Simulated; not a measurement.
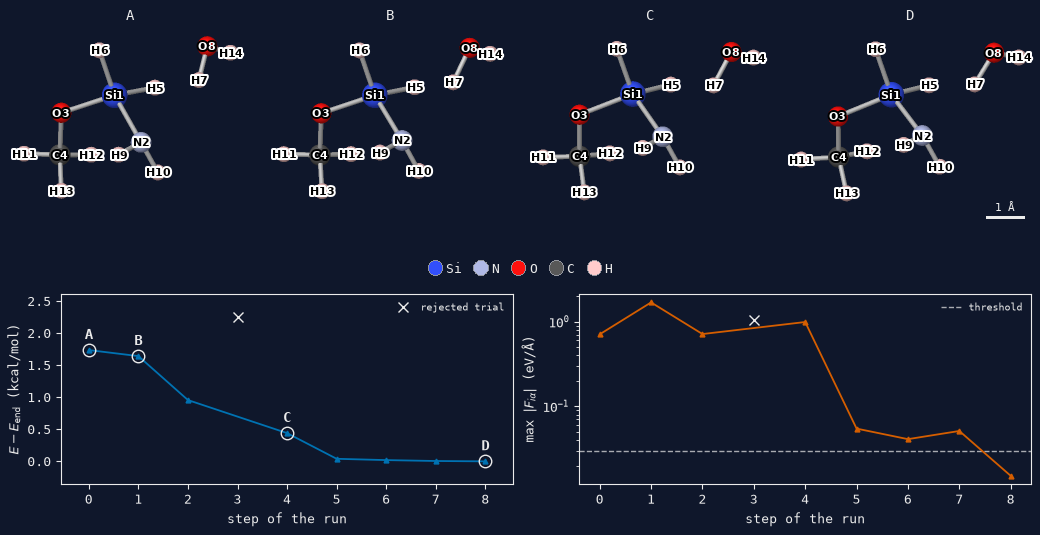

Frames of a relaxation of CH₉NO₂Si, marked on the history of the run. The picture is a ball-and-stick view, seen from a free direction.

The run was meant to prepare an end point of a later path (reaction) calculation, from a guessed geometry; whether the relaxed structure still is that end point isn't judged here.

The calculation used RKS PBE0-D4/6-31G*. Set-up: no spin polarisation; force threshold 0.03 eV/Å; at most 50 steps.

> Describe the path.

After 7 accepted moves (8 points after the start) the energy has fallen by 1.74 kcal/mol. The largest force component goes from 0.71 to 0.015 eV/Å. The line search rejected the trial step at point 3 of the run, counted from 0. H14 moves most after the best rigid fit: 0.35 Å. By element the largest moves are H 0.35 Å, O 0.33 Å, N 0.19 Å, Si 0.11 Å, C 0.07 Å. Some distances before and after: Si1–N2 1.788 → 1.746 Å, H7–O8 0.970 → 0.977 Å. Bond angles that change, for instance: N2–Si1–H6 110.1° → 107.8°. From step 0 to 1: H7 moves most (0.19 Å), energy −0.09 kcal/mol. From step 1 to 4: H14 moves most (0.18 Å), energy −1.20 kcal/mol. From step 4 to 8: H14 moves most (0.18 Å), energy −0.44 kcal/mol.

Limits of the set-up: the start holds two separate molecules, 2.3 Å apart at their closest, whose relative position is a soft coordinate.

Time and hardware: the PBE0-D4/6-31G* relaxation behind this (14 atoms in its input) needed 48 s of wall time on 2 threads of Arm Neoverse N1, with a peak memory of 0.2 GiB. Command: `dft run input.yaml --threads 2 --pin off --max-ram 3072MiB --backend cpu --events-out ev --progress --plain --runs-dir out`. The host was shared, so the time is rough. The program was a development build.
